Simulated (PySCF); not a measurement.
**Excited-state calculation, with input and output: C5H11BN2**

The run: excited-state calculation of C5H11BN2 (B(IMe)H3). Method and program: TDDFT wB97X-D/def2-SVPD, vertical, gas phase, core orbitals frozen in the response (PySCF 2.14.0).

The geometry comes from this level: PBE0-D3(BJ)/def2-SVP. It belongs to a series of runs on one base structure; here: donor: NH3 to IMe.

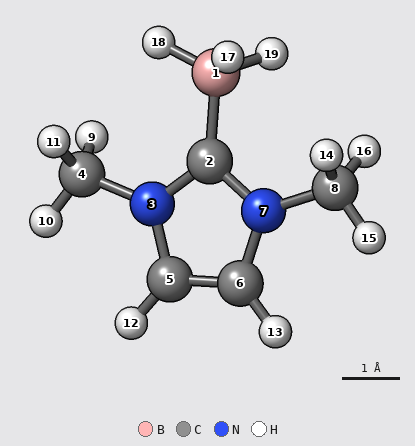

Fig. 1: The input geometry (ball-and-stick view, seen at a tilt; atoms are numbered from 1 in the order of the input). Bond lengths as drawn: B–C 1.59 Å, B–H 1.22 to 1.24 Å, C–C 1.36 Å, C–H 1.09 to 1.10 Å and C–N 1.35 to 1.45 Å.

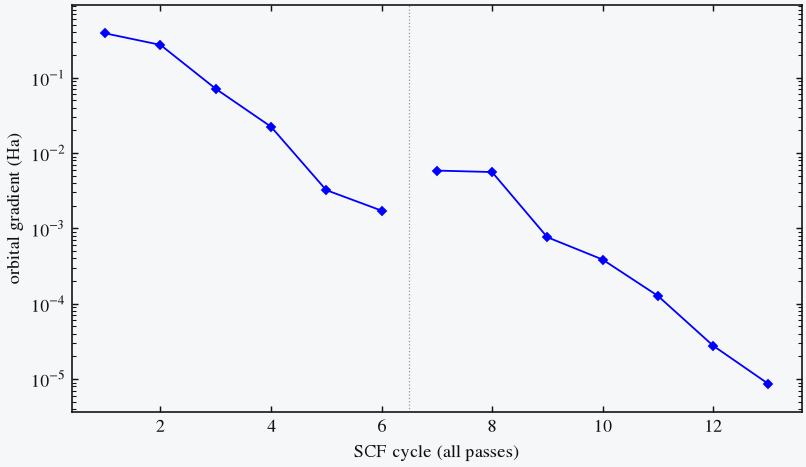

Fig. 2: Convergence of the self-consistent field: orbital gradient against the SCF cycle. The dotted line marks the change from a coarse to the final integration grid. The first 6 cycles use a coarse grid, the final grid takes over at cycle 7, and the field converges after 13 cycles in all.

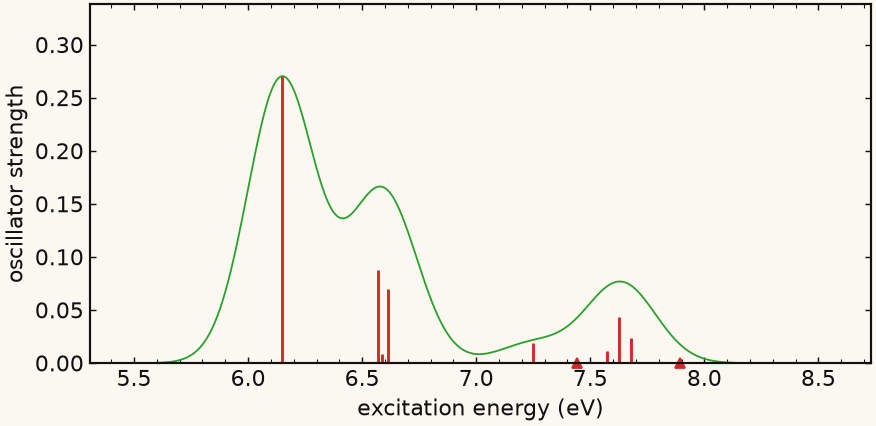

Fig. 3: Computed excitations as sticks (degenerate states added up, dark ones marked on the axis), with a Gaussian envelope of 0.35 eV full width at half maximum, scaled to the tallest. Of the 10 states the lowest lies at 6.15 eV (f = 0.270); the strongest line is at 6.15 eV, or 202 nm (f = 0.270).

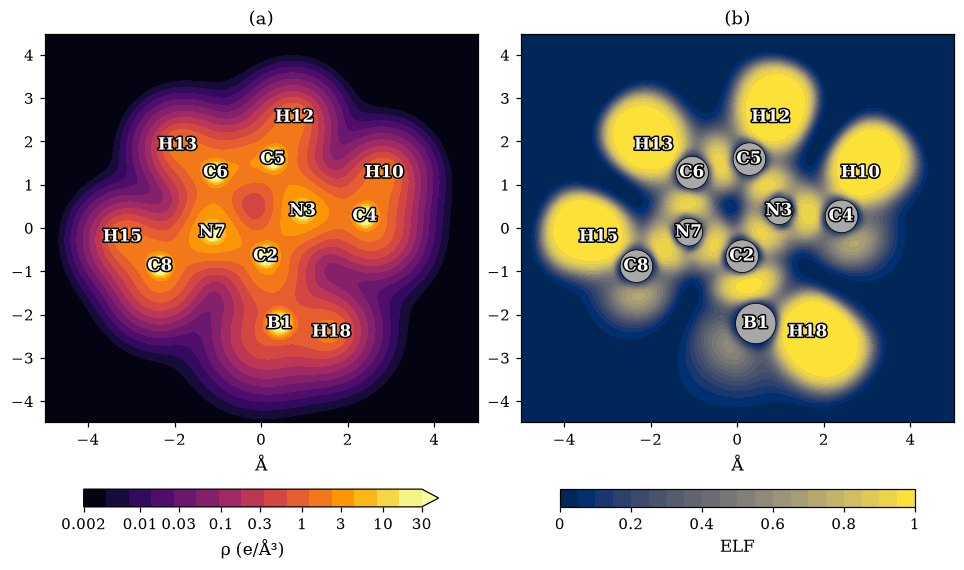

Fig. 4: (a) total electron density; (b) electron localisation function on the plane of atoms C2, N3 and C4. Grey discs, where drawn, cover atomic cores. Atoms in the plane: B, C, N and H. C–H (1.09 Å): ρ is about 2 e/Å³ halfway; the ELF climbs to about 1 towards the hydrogen, as it does in any bond to H (a covalent bond by its length).

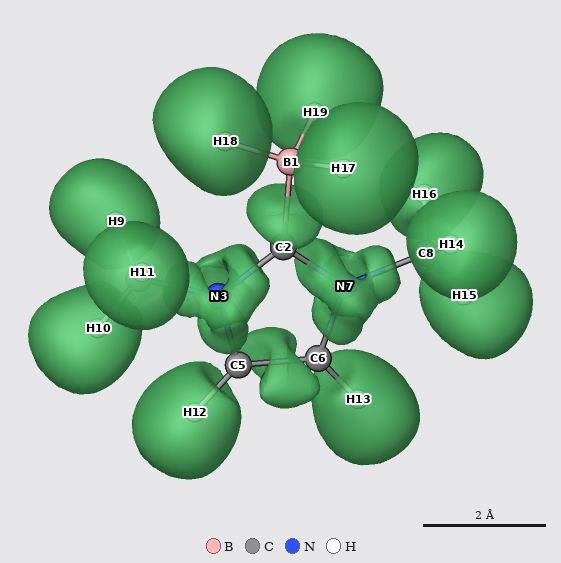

Fig. 5: Isosurface of the ELF at 0.75 (green), seen at a tilt. Only the valence region is drawn (cores and ρ < 0.01 e/Å³ removed). Profiles from the grid: C–N (1.35 Å): the ELF peaks at about 0.90 between the atoms (localised, shared-pair bonding). C–C (1.36 Å): the ELF peaks at about 0.95 between the atoms (a double or triple bond).

These pictures come from the run below.

### Input
```
{"job": {"kind": "uv", "xc": "wB97X-D", "basis": "def2-SVPD", "ip": false, "nstates": 10}, "charge": 0, "multiplicity": 1}
B     -0.026332    -0.044156    -1.920678
C     -0.011248     0.014332    -0.335595
N     -0.121091     1.082456     0.486492
C     -0.273518     2.446278     0.028697
C     -0.058534     0.693151     1.808703
C      0.093904    -0.656793     1.809993
N      0.118943    -1.049569     0.489950
C      0.265449    -2.402129     0.006652
H     -1.179813     2.544762    -0.582472
H     -0.345450     3.105108     0.902981
H      0.587284     2.741994    -0.584543
H     -0.129648     1.400486     2.629949
H      0.184626    -1.360761     2.632189
H      1.162733    -2.479408    -0.622395
H      0.346805    -3.083916     0.861925
H     -0.601416    -2.674490    -0.610890
H      1.039996    -0.558242    -2.274975
H     -0.168499     1.075742    -2.395413
H     -0.946949    -0.801405    -2.245950
```

The first line tells a small driver script what to run in PySCF; the rest is the geometry in Å.

Command:
```bash
OMP_NUM_THREADS=1 python <driver script> task.json out
```

### Log
```
coarse grid: 15464 points
cycle   1  E = -331.0605356035  dE =  1.495e+00  |g| = 3.887e-01  |ddm| = 7.342e+00
cycle   2  E = -331.0957721689  dE = -3.524e-02  |g| = 2.732e-01  |ddm| = 1.624e+00
cycle   3  E = -331.1134437283  dE = -1.767e-02  |g| = 7.143e-02  |ddm| = 5.885e-01
cycle   4  E = -331.1144755479  dE = -1.032e-03  |g| = 2.242e-02  |ddm| = 1.537e-01
cycle   5  E = -331.1146004801  dE = -1.249e-04  |g| = 3.227e-03  |ddm| = 5.940e-02
cycle   6  E = -331.1146042785  dE = -3.798e-06  |g| = 1.725e-03  |ddm| = 1.642e-02
final grid: 148328 points
cycle   7  E = -331.1612945512  dE = -1.131e-04  |g| = 5.860e-03  |ddm| = 2.212e-01
cycle   8  E = -331.1612969779  dE = -2.427e-06  |g| = 5.605e-03  |ddm| = 2.949e-02
cycle   9  E = -331.1613036517  dE = -6.674e-06  |g| = 7.649e-04  |ddm| = 7.956e-03
cycle  10  E = -331.1613037720  dE = -1.203e-07  |g| = 3.865e-04  |ddm| = 2.549e-03
cycle  11  E = -331.1613038076  dE = -3.561e-08  |g| = 1.275e-04  |ddm| = 9.284e-04
cycle  12  E = -331.1613038114  dE = -3.763e-09  |g| = 2.779e-05  |ddm| = 2.278e-04
cycle  13  E = -331.1613038116  dE = -2.813e-10  |g| = 8.644e-06  |ddm| = 9.504e-05
converged SCF energy = -331.1613038116

Static polarisability (au): isotropic 93.078, principal 67.494 104.195 107.544

Singlet excitations
state   eV       nm        f      main configurations
  1   6.1472    201.7   0.27047   H->L 0.96
  2   6.5680    188.8   0.08769   H->L+2 0.85
  3   6.5865    188.2   0.00881   H-1->L 0.65, H->L+1 0.27
  4   6.6154    187.4   0.06971   H->L+1 0.58, H-1->L 0.31
  5   7.2469    171.1   0.01879   H->L+4 0.80, H-2->L+1 0.09
  6   7.4420    166.6   0.00004   H->L+3 0.88
  7   7.5716    163.7   0.01157   H-4->L 0.92
  8   7.6251    162.6   0.04397   H-2->L 0.76, H-3->L+2 0.20
  9   7.6766    161.5   0.02339   H-1->L+1 0.57, H-1->L+4 0.30
 10   7.8911    157.1   0.00004   H->L+5 0.48, H->L+7 0.16, H->L+8 0.10

Triplet excitations (Tamm-Dancoff, eV): 4.7233 4.9330 6.3972 6.5662
```

### Results in brief

| quantity | value |
| --- | --- |
| outcome | converged |
| total energy | −331.161304 hartree |
| HOMO | −8.41 eV |
| LUMO | 1.96 eV |
| dipole moment | 6.32 D |
| mean polarisability | 93.08 a.u. |
| lowest singlet excitation | 6.15 eV |
| hardware | 1 CPU thread, shared host |
| wall time | 2.3 min |
| peak memory | 1.1 GiB |

Hardware: one thread of AMD EPYC. The machine was shared with other jobs.
